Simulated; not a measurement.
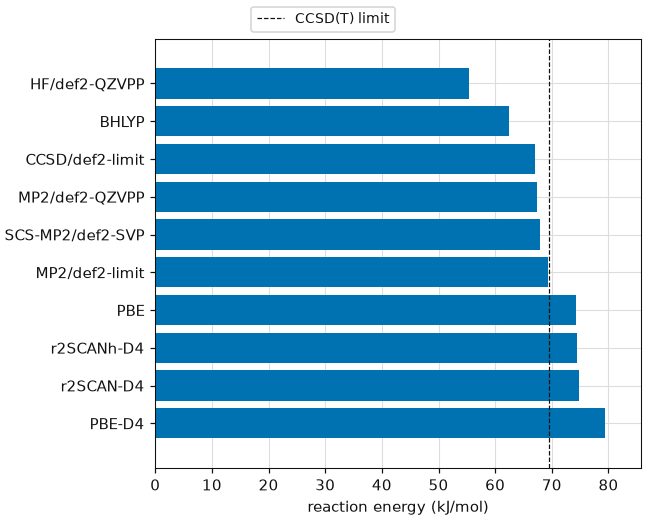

Electronic reaction energy of CH₈InNSiTe ([CH3][In]([NH2])[SiH2][TeH]) + CH₄ (C) → C₂H₈InN ([CH3][In]([CH3])[NH2]) + SiH₄Te ([SiH3][TeH]) (SMILES in brackets) at several levels (functionals in def2-TZVPP unless a basis is named), isolated molecules at PBE0-D4 triple-zeta geometries, minima by their frequencies, no zero-point or thermal terms. The line is frozen-core CCSD(T) at the basis limit (MP2 extrapolated from triple and quadruple zeta, plus CCSD(T) less MP2 in a smaller set). No dispersion term is added to BHLYP and PBE. The distance of MP2/def2-QZVPP and SCS-MP2/def2-SVP to the limit includes basis error. Core potentials past Kr.

Question: What do zero-point energy and temperature add?

Answer: Zero-point change −6.8 kJ/mol; at 298.15 K and 1 bar the CCSD(T) limit plus thermal terms gives an enthalpy of reaction of 60.4 and a free energy of 50.0 kJ/mol (harmonic PBE0-D4 modes, ideal gas).

Question: What range do the values span, the line included?

Answer: From 55.3 kJ/mol (HF/def2-QZVPP) to 79.4 kJ/mol (PBE-D4).

Caveats: outer-core shells are correlated without core-valence functions, which makes the correlated values less sure; spin-orbit coupling is left out, and with In and Te it can shift these values; one conformer of each flexible molecule.
